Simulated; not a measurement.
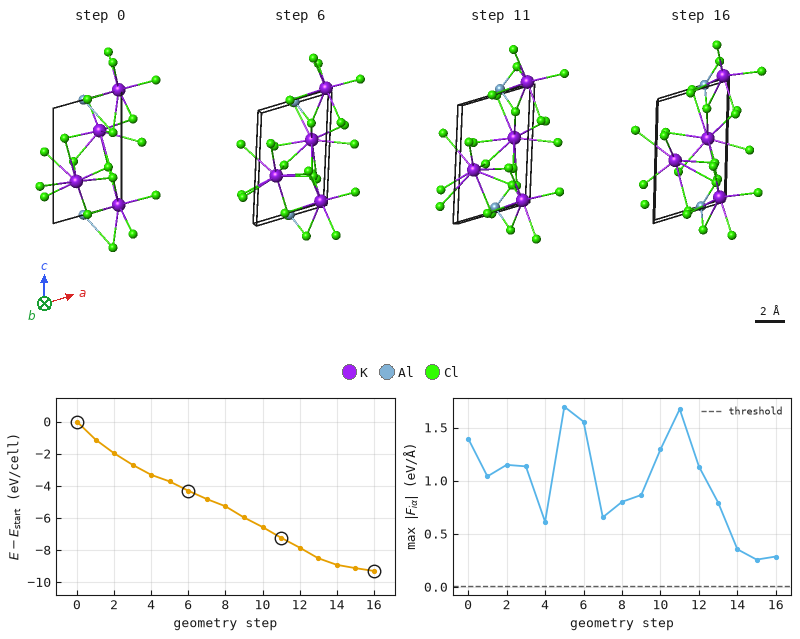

Frames of a relaxation of a crystal of K3AlCl6 (built on the Pr3NF6-1 type type), marked on the history of the run. Style: ball-and-stick. Shown: the cell of the calculation, along the b axis.

Computed with DFT, PBEsol, plane waves, PAW.

Input
```yaml
crystal:
  lattice:
    - [5.04995434, 0.0, 0.0]
    - [0.04347062, 7.50335353, 0.0]
    - [2.23843391, 3.66463207, 7.87540899]
  atoms:
    - { symbol: K, position: [0.958818, 0.037258, 0.000417] }
    - { symbol: K, position: [0.339, 0.345305, 0.30847] }
    - { symbol: K, position: [0.679705, 0.644128, 0.692477] }
    - { symbol: Al, position: [0.445121, 0.2761, 0.000778] }
    - { symbol: Cl, position: [0.807097, 0.070047, 0.354998] }
    - { symbol: Cl, position: [0.297534, 0.647079, 0.488613] }
    - { symbol: Cl, position: [0.873762, 0.591571, 0.252136] }
    - { symbol: Cl, position: [0.504214, 0.760255, 0.994365] }
    - { symbol: Cl, position: [0.87425, 0.27137, 0.64338] }
    - { symbol: Cl, position: [0.168499, 0.882887, 0.712366] }
kpoints:
  mp_grid: { grid: [4, 4, 4] }
hamiltonian:
  xc: pbesol
scf:
  occupations: { method: fermi_dirac, width: 0.03 }
relax:
  f_tol: 0.01
  cell: {}
  max_steps: 120
output:
  write_density: true
  write_potential: true
  elf: true
  volumetric_format: npy
```

Command:
```bash
dft run input.yaml --threads 4 --pin off --max-ram 4608MiB --backend cpu --events-out ev --progress --plain --runs-dir out
```

Describe the path.

The run was cut off at its time limit before the relaxation converged, so the last structure is only a point on the way. After 16 geometry steps the energy has fallen by 9.303 eV per cell of the calculation. Largest force component: 1.4 eV/Å at the start, 0.29 eV/Å at the end. Pressure: −0.35 GPa at the start and −0.26 GPa at the end. The largest move relative to the cell is that of Cl9, 1.62 Å along [−1 0 1]. By element the largest moves are Cl 1.62 Å, K 1.40 Å, Al 1.33 Å. The volume changes by +12.6 %, with a 5.050 → 5.297 Å (+4.9 %), b 7.503 → 7.871 Å (+4.9 %), c 8.970 → 9.565 Å (+6.6 %), α 65.8° → 62.7°, β 75.5° → 72.5°, γ 89.7° → 87.2°. Among the contacts that change: K1–Al4 3.050 → 5.379 Å, Al4–Cl5 3.830 → 2.078 Å, Al4–Cl8 3.623 → 2.074 Å, K2–Cl5 3.233 → 4.649 Å. New bonds form: Al4–Cl5 (3.83 → 2.08 Å), Al4–Cl8 (3.62 → 2.07 Å), K1–Cl6 (4.60 → 3.52 Å). Bonds break: K2–Cl5 (3.23 → 4.65 Å). Bond angles that change, for instance: K2–Cl8–K3 102.0° → 176.2°, Cl5–K1–Cl9 136.7° → 63.4°, K1–Cl9–K3 97.7° → 157.7°. The space group stays P1 (No. 1). Cost: 5.7 min on 4 threads of AMD EPYC (Zen 3) (shared host), peak memory 0.85 GiB. From step 0 to 6: Cl9 moves most (0.97 Å), volume +1.7 %, energy −4.305 eV per cell of the calculation. From step 6 to 11: Cl atoms move most (0.80 Å), volume +9.0 %, energy −2.929 eV per cell of the calculation. From step 11 to 16: Cl6 moves most (0.98 Å), volume +1.6 %, energy −2.069 eV per cell of the calculation.
